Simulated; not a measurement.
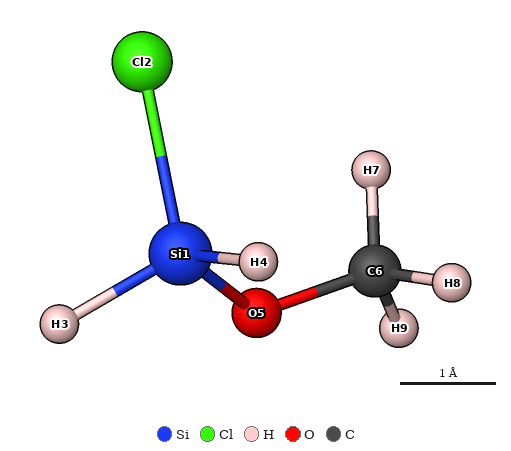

The starting structure (ball-and-stick view, seen at a tilt; atoms are numbered from 1 in the order of the input). Bond lengths as drawn: Cl–Si 2.08 Å, C–H 1.10 to 1.11 Å, C–O 1.41 Å, H–Si 1.48 to 1.49 Å and O–Si 1.65 Å.

## CH₅ClOSi: molecular dynamics (part 1 of 3)

CH₅ClOSi, computed with RKS B3LYP-D4/def2-SVP.

It belongs to a series of runs on one base structure; here: dynamics from the start. Figures and captions count atoms from 1; the log counts them from 0 in places.

**The program's output**
```
Engine: dft, aarch64-unknown-linux-gnu
Functional definition: B3LYP
  parameter a0 = 0.2
  parameter ax = 0.72
  parameter ac = 0.81
  exchange = (1 - a0 - ax)*slater_x + ax*b88_x + a0*exact_x
  correlation = (1 - ac)*vwn_rpa_c + ac*lyp_c
924 factors; integrals over basis functions are off by at most 4.7e-4 eV
mean field evaluation 1: about -23555.7431 eV, gradient 4.6e1 eV
mean field evaluation 2: about -23547.8477 eV, gradient 7.9e1 eV
mean field evaluation 4: about -23559.9886 eV, gradient 3.4e0 eV
mean field evaluation 8: about -23560.0199 eV, gradient 8.5e-2 eV
mean field evaluation 16: about -23560.0199 eV, gradient 4.5e-5 eV
mean field -23560.01989640 eV, -865.8147616376 hartree, gradient 4.5e-5 eV, S^2 0.000000; 0 other end points of the search recorded, 0 dependent functions left out
the calculation of the forces begins
reference -23560.02013373 eV, -865.8147703593 hartree; 25, 25 occupied and 64, 64 virtual orbitals, 924 factors
md step     0: t =     0.00 fs  T =   266.7 K  F+E_penalty+E_count = -23560.31168879 eV  E_kin = 0.310224 eV  (25 SCF iters)
these checks for a lower state are left out or cut short: starts, cluster_reference, orbital_swaps, neighbouring_geometries, increment
924 factors; integrals over basis functions are off by at most 4.6e-4 eV
mean field -23560.01683068 eV, -865.8146489746 hartree, gradient 5.6e-6 eV, S^2 0.000000; 0 other end points of the search recorded, 0 dependent functions left out
the calculation of the forces begins
reference -23560.01706795 eV, -865.8146576942 hartree; 25, 25 occupied and 64, 64 virtual orbitals, 924 factors
md step     1: t =     0.25 fs  T =   270.2 K  F+E_penalty+E_count = -23560.30875268 eV  E_kin = 0.314280 eV  (24 SCF iters)
[... from here on the SCF iterations and repeated set-up lines of each step are left out, up to the last step ...]
md step     2: t =     0.50 fs  T =   253.9 K  F+E_penalty+E_count = -23560.30003772 eV  E_kin = 0.295427 eV  (24 SCF iters)
md step     3: t =     0.75 fs  T =   251.9 K  F+E_penalty+E_count = -23560.28613402 eV  E_kin = 0.293017 eV  (24 SCF iters)
md step     4: t =     1.00 fs  T =   241.8 K  F+E_penalty+E_count = -23560.26769856 eV  E_kin = 0.281288 eV  (24 SCF iters)
md step     5: t =     1.25 fs  T =   222.7 K  F+E_penalty+E_count = -23560.24672378 eV  E_kin = 0.259084 eV  (23 SCF iters)
md step     6: t =     1.50 fs  T =   198.5 K  F+E_penalty+E_count = -23560.22537483 eV  E_kin = 0.230907 eV  (23 SCF iters)
md step     7: t =     1.75 fs  T =   188.6 K  F+E_penalty+E_count = -23560.20440850 eV  E_kin = 0.219412 eV  (23 SCF iters)
md step     8: t =     2.00 fs  T =   162.7 K  F+E_penalty+E_count = -23560.18489343 eV  E_kin = 0.189317 eV  (23 SCF iters)
md step     9: t =     2.25 fs  T =   141.9 K  F+E_penalty+E_count = -23560.16801872 eV  E_kin = 0.165060 eV  (23 SCF iters)
md step    10: t =     2.50 fs  T =   135.7 K  F+E_penalty+E_count = -23560.15491193 eV  E_kin = 0.157919 eV  (22 SCF iters)
md step    11: t =     2.75 fs  T =   119.4 K  F+E_penalty+E_count = -23560.14727158 eV  E_kin = 0.138959 eV  (22 SCF iters)
md step    12: t =     3.00 fs  T =   114.7 K  F+E_penalty+E_count = -23560.14539338 eV  E_kin = 0.133442 eV  (22 SCF iters)
md step    13: t =     3.25 fs  T =   117.9 K  F+E_penalty+E_count = -23560.14988842 eV  E_kin = 0.137177 eV  (22 SCF iters)
md step    14: t =     3.50 fs  T =   138.9 K  F+E_penalty+E_count = -23560.16002847 eV  E_kin = 0.161595 eV  (23 SCF iters)
md step    15: t =     3.75 fs  T =   157.6 K  F+E_penalty+E_count = -23560.17428714 eV  E_kin = 0.183374 eV  (23 SCF iters)
md step    16: t =     4.00 fs  T =   189.7 K  F+E_penalty+E_count = -23560.19044544 eV  E_kin = 0.220672 eV  (23 SCF iters)
md step    17: t =     4.25 fs  T =   209.6 K  F+E_penalty+E_count = -23560.20550458 eV  E_kin = 0.243812 eV  (23 SCF iters)
md step    18: t =     4.50 fs  T =   209.3 K  F+E_penalty+E_count = -23560.21789973 eV  E_kin = 0.243514 eV  (23 SCF iters)
md step    19: t =     4.75 fs  T =   219.4 K  F+E_penalty+E_count = -23560.22659508 eV  E_kin = 0.255213 eV  (23 SCF iters)
md step    20: t =     5.00 fs  T =   229.1 K  F+E_penalty+E_count = -23560.23036125 eV  E_kin = 0.266575 eV  (23 SCF iters)
md step    21: t =     5.25 fs  T =   238.3 K  F+E_penalty+E_count = -23560.22816681 eV  E_kin = 0.277251 eV  (26 SCF iters)
md step    22: t =     5.50 fs  T =   230.3 K  F+E_penalty+E_count = -23560.21975092 eV  E_kin = 0.267973 eV  (23 SCF iters)
md step    23: t =     5.75 fs  T =   214.8 K  F+E_penalty+E_count = -23560.20573699 eV  E_kin = 0.249832 eV  (23 SCF iters)
md step    24: t =     6.00 fs  T =   197.3 K  F+E_penalty+E_count = -23560.18712460 eV  E_kin = 0.229504 eV  (23 SCF iters)
md step    25: t =     6.25 fs  T =   173.8 K  F+E_penalty+E_count = -23560.16562195 eV  E_kin = 0.202228 eV  (23 SCF iters)
md step    26: t =     6.50 fs  T =   150.2 K  F+E_penalty+E_count = -23560.14270140 eV  E_kin = 0.174754 eV  (23 SCF iters)
md step    27: t =     6.75 fs  T =   137.2 K  F+E_penalty+E_count = -23560.11997727 eV  E_kin = 0.159590 eV  (23 SCF iters)
md step    28: t =     7.00 fs  T =   127.8 K  F+E_penalty+E_count = -23560.09787400 eV  E_kin = 0.148633 eV  (23 SCF iters)
md step    29: t =     7.25 fs  T =   103.7 K  F+E_penalty+E_count = -23560.07732909 eV  E_kin = 0.120584 eV  (22 SCF iters)
md step    30: t =     7.50 fs  T =    83.7 K  F+E_penalty+E_count = -23560.06168520 eV  E_kin = 0.097334 eV  (22 SCF iters)
md step    31: t =     7.75 fs  T =    64.1 K  F+E_penalty+E_count = -23560.05181338 eV  E_kin = 0.074514 eV  (22 SCF iters)
md step    32: t =     8.00 fs  T =    71.4 K  F+E_penalty+E_count = -23560.04732216 eV  E_kin = 0.083043 eV  (22 SCF iters)
md step    33: t =     8.25 fs  T =    75.9 K  F+E_penalty+E_count = -23560.04847923 eV  E_kin = 0.088352 eV  (22 SCF iters)
md step    34: t =     8.50 fs  T =    96.2 K  F+E_penalty+E_count = -23560.05470833 eV  E_kin = 0.111917 eV  (22 SCF iters)
md step    35: t =     8.75 fs  T =   105.8 K  F+E_penalty+E_count = -23560.06554960 eV  E_kin = 0.123124 eV  (22 SCF iters)
md step    36: t =     9.00 fs  T =   120.5 K  F+E_penalty+E_count = -23560.08032012 eV  E_kin = 0.140173 eV  (23 SCF iters)
md step    37: t =     9.25 fs  T =   142.4 K  F+E_penalty+E_count = -23560.09781343 eV  E_kin = 0.165612 eV  (23 SCF iters)
md step    38: t =     9.50 fs  T =   157.1 K  F+E_penalty+E_count = -23560.11710762 eV  E_kin = 0.182793 eV  (23 SCF iters)
md step    39: t =     9.75 fs  T =   177.1 K  F+E_penalty+E_count = -23560.13640962 eV  E_kin = 0.206007 eV  (23 SCF iters)
md step    40: t =    10.00 fs  T =   181.1 K  F+E_penalty+E_count = -23560.15315757 eV  E_kin = 0.210641 eV  (23 SCF iters)
md step    41: t =    10.25 fs  T =   174.2 K  F+E_penalty+E_count = -23560.16570967 eV  E_kin = 0.202607 eV  (23 SCF iters)
md step    42: t =    10.50 fs  T =   181.1 K  F+E_penalty+E_count = -23560.17389661 eV  E_kin = 0.210699 eV  (24 SCF iters)
md step    43: t =    10.75 fs  T =   176.0 K  F+E_penalty+E_count = -23560.17701330 eV  E_kin = 0.204749 eV  (23 SCF iters)
md step    44: t =    11.00 fs  T =   174.3 K  F+E_penalty+E_count = -23560.17434747 eV  E_kin = 0.202791 eV  (26 SCF iters)
md step    45: t =    11.25 fs  T =   176.8 K  F+E_penalty+E_count = -23560.16645568 eV  E_kin = 0.205625 eV  (23 SCF iters)
md step    46: t =    11.50 fs  T =   182.0 K  F+E_penalty+E_count = -23560.15352884 eV  E_kin = 0.211693 eV  (23 SCF iters)
md step    47: t =    11.75 fs  T =   176.2 K  F+E_penalty+E_count = -23560.13608577 eV  E_kin = 0.205014 eV  (23 SCF iters)
md step    48: t =    12.00 fs  T =   163.9 K  F+E_penalty+E_count = -23560.11596049 eV  E_kin = 0.190652 eV  (23 SCF iters)
md step    49: t =    12.25 fs  T =   147.3 K  F+E_penalty+E_count = -23560.09583587 eV  E_kin = 0.171372 eV  (23 SCF iters)
md step    50: t =    12.50 fs  T =   131.5 K  F+E_penalty+E_count = -23560.07903978 eV  E_kin = 0.152948 eV  (23 SCF iters)
md step    51: t =    12.75 fs  T =   122.4 K  F+E_penalty+E_count = -23560.06630852 eV  E_kin = 0.142443 eV  (22 SCF iters)
md step    52: t =    13.00 fs  T =   111.7 K  F+E_penalty+E_count = -23560.05704034 eV  E_kin = 0.129932 eV  (22 SCF iters)
md step    53: t =    13.25 fs  T =   113.1 K  F+E_penalty+E_count = -23560.05430682 eV  E_kin = 0.131536 eV  (22 SCF iters)
md step    54: t =    13.50 fs  T =   133.3 K  F+E_penalty+E_count = -23560.06032063 eV  E_kin = 0.155070 eV  (22 SCF iters)
md step    55: t =    13.75 fs  T =   150.8 K  F+E_penalty+E_count = -23560.07499935 eV  E_kin = 0.175401 eV  (22 SCF iters)
md step    56: t =    14.00 fs  T =   182.3 K  F+E_penalty+E_count = -23560.09825335 eV  E_kin = 0.212123 eV  (23 SCF iters)
md step    57: t =    14.25 fs  T =   207.0 K  F+E_penalty+E_count = -23560.12414824 eV  E_kin = 0.240783 eV  (23 SCF iters)
md step    58: t =    14.50 fs  T =   233.8 K  F+E_penalty+E_count = -23560.14850290 eV  E_kin = 0.272036 eV  (23 SCF iters)
md step    59: t =    14.75 fs  T =   264.2 K  F+E_penalty+E_count = -23560.17109685 eV  E_kin = 0.307363 eV  (23 SCF iters)
md step    60: t =    15.00 fs  T =   258.8 K  F+E_penalty+E_count = -23560.18995223 eV  E_kin = 0.301113 eV  (23 SCF iters)
md step    61: t =    15.25 fs  T =   280.6 K  F+E_penalty+E_count = -23560.20363774 eV  E_kin = 0.326432 eV  (23 SCF iters)
md step    62: t =    15.50 fs  T =   300.9 K  F+E_penalty+E_count = -23560.21225846 eV  E_kin = 0.350106 eV  (23 SCF iters)
md step    63: t =    15.75 fs  T =   304.4 K  F+E_penalty+E_count = -23560.21505057 eV  E_kin = 0.354164 eV  (23 SCF iters)
md step    64: t =    16.00 fs  T =   300.0 K  F+E_penalty+E_count = -23560.21173335 eV  E_kin = 0.349009 eV  (23 SCF iters)
md step    65: t =    16.25 fs  T =   294.3 K  F+E_penalty+E_count = -23560.20322580 eV  E_kin = 0.342354 eV  (23 SCF iters)
md step    66: t =    16.50 fs  T =   287.5 K  F+E_penalty+E_count = -23560.19002833 eV  E_kin = 0.334404 eV  (23 SCF iters)
md step    67: t =    16.75 fs  T =   273.7 K  F+E_penalty+E_count = -23560.17246485 eV  E_kin = 0.318438 eV  (26 SCF iters)
md step    68: t =    17.00 fs  T =   263.4 K  F+E_penalty+E_count = -23560.15183087 eV  E_kin = 0.306395 eV  (23 SCF iters)
md step    69: t =    17.25 fs  T =   247.0 K  F+E_penalty+E_count = -23560.13087565 eV  E_kin = 0.287302 eV  (23 SCF iters)
md step    70: t =    17.50 fs  T =   223.5 K  F+E_penalty+E_count = -23560.11221621 eV  E_kin = 0.260033 eV  (23 SCF iters)
md step    71: t =    17.75 fs  T =   212.8 K  F+E_penalty+E_count = -23560.09654180 eV  E_kin = 0.247569 eV  (23 SCF iters)
md step    72: t =    18.00 fs  T =   209.0 K  F+E_penalty+E_count = -23560.08446358 eV  E_kin = 0.243144 eV  (22 SCF iters)
md step    73: t =    18.25 fs  T =   192.5 K  F+E_penalty+E_count = -23560.07729899 eV  E_kin = 0.223963 eV  (22 SCF iters)
md step    74: t =    18.50 fs  T =   191.2 K  F+E_penalty+E_count = -23560.07348680 eV  E_kin = 0.222468 eV  (22 SCF iters)
md step    75: t =    18.75 fs  T =   185.7 K  F+E_penalty+E_count = -23560.07275344 eV  E_kin = 0.216018 eV  (22 SCF iters)
md step    76: t =    19.00 fs  T =   181.7 K  F+E_penalty+E_count = -23560.07609149 eV  E_kin = 0.211434 eV  (22 SCF iters)
md step    77: t =    19.25 fs  T =   194.0 K  F+E_penalty+E_count = -23560.08252204 eV  E_kin = 0.225724 eV  (22 SCF iters)
md step    78: t =    19.50 fs  T =   191.9 K  F+E_penalty+E_count = -23560.09162524 eV  E_kin = 0.223298 eV  (22 SCF iters)
md step    79: t =    19.75 fs  T =   218.1 K  F+E_penalty+E_count = -23560.10281550 eV  E_kin = 0.253754 eV  (23 SCF iters)
md step    80: t =    20.00 fs  T =   239.8 K  F+E_penalty+E_count = -23560.11529541 eV  E_kin = 0.279022 eV  (23 SCF iters)
md step    81: t =    20.25 fs  T =   238.4 K  F+E_penalty+E_count = -23560.12734810 eV  E_kin = 0.277314 eV  (23 SCF iters)
md step    82: t =    20.50 fs  T =   237.4 K  F+E_penalty+E_count = -23560.13725201 eV  E_kin = 0.276155 eV  (23 SCF iters)
md step    83: t =    20.75 fs  T =   249.8 K  F+E_penalty+E_count = -23560.14427067 eV  E_kin = 0.290634 eV  (23 SCF iters)
md step    84: t =    21.00 fs  T =   250.6 K  F+E_penalty+E_count = -23560.14757519 eV  E_kin = 0.291571 eV  (23 SCF iters)
md step    85: t =    21.25 fs  T =   240.5 K  F+E_penalty+E_count = -23560.14647128 eV  E_kin = 0.279810 eV  (23 SCF iters)
md step    86: t =    21.50 fs  T =   263.6 K  F+E_penalty+E_count = -23560.14061518 eV  E_kin = 0.306642 eV  (24 SCF iters)
md step    87: t =    21.75 fs  T =   258.7 K  F+E_penalty+E_count = -23560.12950144 eV  E_kin = 0.301011 eV  (24 SCF iters)
md step    88: t =    22.00 fs  T =   257.7 K  F+E_penalty+E_count = -23560.11295812 eV  E_kin = 0.299826 eV  (23 SCF iters)
md step    89: t =    22.25 fs  T =   260.0 K  F+E_penalty+E_count = -23560.09129985 eV  E_kin = 0.302420 eV  (23 SCF iters)
md step    90: t =    22.50 fs  T =   240.2 K  F+E_penalty+E_count = -23560.06641033 eV  E_kin = 0.279450 eV  (25 SCF iters)
md step    91: t =    22.75 fs  T =   205.1 K  F+E_penalty+E_count = -23560.04126776 eV  E_kin = 0.238596 eV  (23 SCF iters)
md step    92: t =    23.00 fs  T =   192.7 K  F+E_penalty+E_count = -23560.01752661 eV  E_kin = 0.224217 eV  (23 SCF iters)
md step    93: t =    23.25 fs  T =   174.0 K  F+E_penalty+E_count = -23559.99655338 eV  E_kin = 0.202382 eV  (23 SCF iters)
md step    94: t =    23.50 fs  T =   158.0 K  F+E_penalty+E_count = -23559.97920626 eV  E_kin = 0.183835 eV  (23 SCF iters)
md step    95: t =    23.75 fs  T =   148.5 K  F+E_penalty+E_count = -23559.96540793 eV  E_kin = 0.172769 eV  (23 SCF iters)
md step    96: t =    24.00 fs  T =   155.5 K  F+E_penalty+E_count = -23559.95594890 eV  E_kin = 0.180845 eV  (23 SCF iters)
md step    97: t =    24.25 fs  T =   151.0 K  F+E_penalty+E_count = -23559.95160401 eV  E_kin = 0.175619 eV  (23 SCF iters)
md step    98: t =    24.50 fs  T =   150.7 K  F+E_penalty+E_count = -23559.95143273 eV  E_kin = 0.175297 eV  (23 SCF iters)
md step    99: t =    24.75 fs  T =   175.6 K  F+E_penalty+E_count = -23559.95659421 eV  E_kin = 0.204226 eV  (23 SCF iters)
md step   100: t =    25.00 fs  T =   184.3 K  F+E_penalty+E_count = -23559.96682821 eV  E_kin = 0.214426 eV  (23 SCF iters)
md step   101: t =    25.25 fs  T =   200.2 K  F+E_penalty+E_count = -23559.98000110 eV  E_kin = 0.232875 eV  (23 SCF iters)
md step   102: t =    25.50 fs  T =   220.6 K  F+E_penalty+E_count = -23559.99409430 eV  E_kin = 0.256681 eV  (23 SCF iters)
md step   103: t =    25.75 fs  T =   233.2 K  F+E_penalty+E_count = -23560.00845266 eV  E_kin = 0.271292 eV  (23 SCF iters)
md step   104: t =    26.00 fs  T =   261.5 K  F+E_penalty+E_count = -23560.02232113 eV  E_kin = 0.304199 eV  (23 SCF iters)
md step   105: t =    26.25 fs  T =   268.2 K  F+E_penalty+E_count = -23560.03260955 eV  E_kin = 0.311976 eV  (23 SCF iters)
md step   106: t =    26.50 fs  T =   271.3 K  F+E_penalty+E_count = -23560.03802782 eV  E_kin = 0.315582 eV  (23 SCF iters)
md step   107: t =    26.75 fs  T =   297.9 K  F+E_penalty+E_count = -23560.04010607 eV  E_kin = 0.346505 eV  (23 SCF iters)
md step   108: t =    27.00 fs  T =   308.0 K  F+E_penalty+E_count = -23560.03866848 eV  E_kin = 0.358290 eV  (23 SCF iters)
md step   109: t =    27.25 fs  T =   314.3 K  F+E_penalty+E_count = -23560.03293596 eV  E_kin = 0.365590 eV  (23 SCF iters)
md step   110: t =    27.50 fs  T =   320.5 K  F+E_penalty+E_count = -23560.02310168 eV  E_kin = 0.372837 eV  (23 SCF iters)
md step   111: t =    27.75 fs  T =   320.8 K  F+E_penalty+E_count = -23560.01063618 eV  E_kin = 0.373183 eV  (23 SCF iters)
md step   112: t =    28.00 fs  T =   320.3 K  F+E_penalty+E_count = -23559.99660292 eV  E_kin = 0.372589 eV  (26 SCF iters)
md step   113: t =    28.25 fs  T =   321.7 K  F+E_penalty+E_count = -23559.98143702 eV  E_kin = 0.374292 eV  (23 SCF iters)
md step   114: t =    28.50 fs  T =   317.2 K  F+E_penalty+E_count = -23559.96724108 eV  E_kin = 0.369064 eV  (23 SCF iters)
md step   115: t =    28.75 fs  T =   322.5 K  F+E_penalty+E_count = -23559.95482677 eV  E_kin = 0.375155 eV  (23 SCF iters)
md step   116: t =    29.00 fs  T =   310.8 K  F+E_penalty+E_count = -23559.94300485 eV  E_kin = 0.361553 eV  (23 SCF iters)
md step   117: t =    29.25 fs  T =   297.5 K  F+E_penalty+E_count = -23559.93187071 eV  E_kin = 0.346150 eV  (23 SCF iters)
md step   118: t =    29.50 fs  T =   273.1 K  F+E_penalty+E_count = -23559.92321489 eV  E_kin = 0.317664 eV  (23 SCF iters)
md step   119: t =    29.75 fs  T =   263.0 K  F+E_penalty+E_count = -23559.91797694 eV  E_kin = 0.305988 eV  (23 SCF iters)
md step   120: t =    30.00 fs  T =   268.5 K  F+E_penalty+E_count = -23559.91751179 eV  E_kin = 0.312349 eV  (23 SCF iters)
md step   121: t =    30.25 fs  T =   251.8 K  F+E_penalty+E_count = -23559.92177959 eV  E_kin = 0.292973 eV  (23 SCF iters)
md step   122: t =    30.50 fs  T =   248.2 K  F+E_penalty+E_count = -23559.92938182 eV  E_kin = 0.288687 eV  (23 SCF iters)
md step   123: t =    30.75 fs  T =   247.0 K  F+E_penalty+E_count = -23559.93989598 eV  E_kin = 0.287379 eV  (23 SCF iters)
md step   124: t =    31.00 fs  T =   238.0 K  F+E_penalty+E_count = -23559.95237224 eV  E_kin = 0.276890 eV  (24 SCF iters)
md step   125: t =    31.25 fs  T =   266.7 K  F+E_penalty+E_count = -23559.96636621 eV  E_kin = 0.310243 eV  (25 SCF iters)
md step   126: t =    31.50 fs  T =   284.9 K  F+E_penalty+E_count = -23559.98202293 eV  E_kin = 0.331403 eV  (24 SCF iters)
md step   127: t =    31.75 fs  T =   312.6 K  F+E_penalty+E_count = -23559.99835208 eV  E_kin = 0.363621 eV  (24 SCF iters)
md step   128: t =    32.00 fs  T =   335.4 K  F+E_penalty+E_count = -23560.01560080 eV  E_kin = 0.390223 eV  (25 SCF iters)
md step   129: t =    32.25 fs  T =   355.9 K  F+E_penalty+E_count = -23560.03338122 eV  E_kin = 0.413991 eV  (25 SCF iters)
md step   130: t =    32.50 fs  T =   361.7 K  F+E_penalty+E_count = -23560.04890844 eV  E_kin = 0.420801 eV  (24 SCF iters)
md step   131: t =    32.75 fs  T =   360.1 K  F+E_penalty+E_count = -23560.06136463 eV  E_kin = 0.418960 eV  (24 SCF iters)
md step   132: t =    33.00 fs  T =   346.0 K  F+E_penalty+E_count = -23560.07119155 eV  E_kin = 0.402571 eV  (24 SCF iters)
md step   133: t =    33.25 fs  T =   358.3 K  F+E_penalty+E_count = -23560.07994606 eV  E_kin = 0.416786 eV  (24 SCF iters)
md step   134: t =    33.50 fs  T =   363.1 K  F+E_penalty+E_count = -23560.08751682 eV  E_kin = 0.422367 eV  (25 SCF iters)
md step   135: t =    33.75 fs  T =   362.1 K  F+E_penalty+E_count = -23560.09336265 eV  E_kin = 0.421291 eV  (24 SCF iters)
md step   136: t =    34.00 fs  T =   355.2 K  F+E_penalty+E_count = -23560.09954628 eV  E_kin = 0.413240 eV  (24 SCF iters)
md step   137: t =    34.25 fs  T =   357.1 K  F+E_penalty+E_count = -23560.10670516 eV  E_kin = 0.415480 eV  (24 SCF iters)
md step   138: t =    34.50 fs  T =   367.7 K  F+E_penalty+E_count = -23560.11441524 eV  E_kin = 0.427816 eV  (24 SCF iters)
md step   139: t =    34.75 fs  T =   389.0 K  F+E_penalty+E_count = -23560.12223928 eV  E_kin = 0.452482 eV  (24 SCF iters)
md step   140: t =    35.00 fs  T =   391.6 K  F+E_penalty+E_count = -23560.12871020 eV  E_kin = 0.455622 eV  (24 SCF iters)
```

Cost: the B3LYP-D4/def2-SVP dynamics run behind this (9 atoms in its input) needed 8.6 min on 2 threads of Arm Neoverse V1, with a peak memory of 0.17 GiB. Command: `dft run input.yaml --threads 2 --pin off --max-ram 3072MiB --backend cpu --events-out ev --progress --plain --runs-dir out`. The host was shared with other jobs. The program was a development build.
